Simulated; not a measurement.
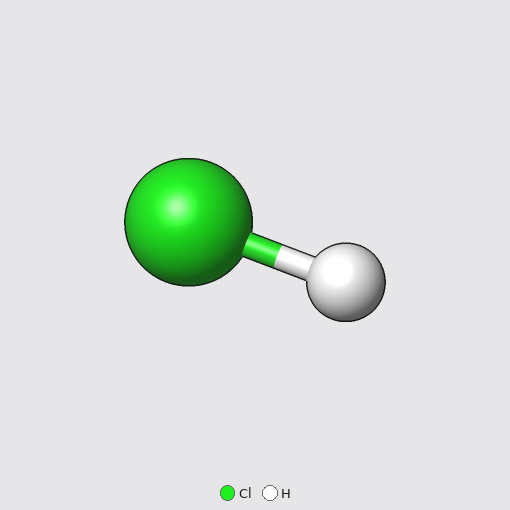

Computed geometry: PBE0-D4/def2-TZVP optimisation. Properties computed with RKS PBE0-D4/def2-TZVP.

Predict the main results.

The species is HCl.
- dipole moment: 1.26 D

Run time: the PBE0-D4/def2-TZVP relaxation behind this (2 atoms in its input) took 0.35 s (wall time) on 8 threads of Arm Neoverse V2. The host was shared with other jobs. The program was a development build.
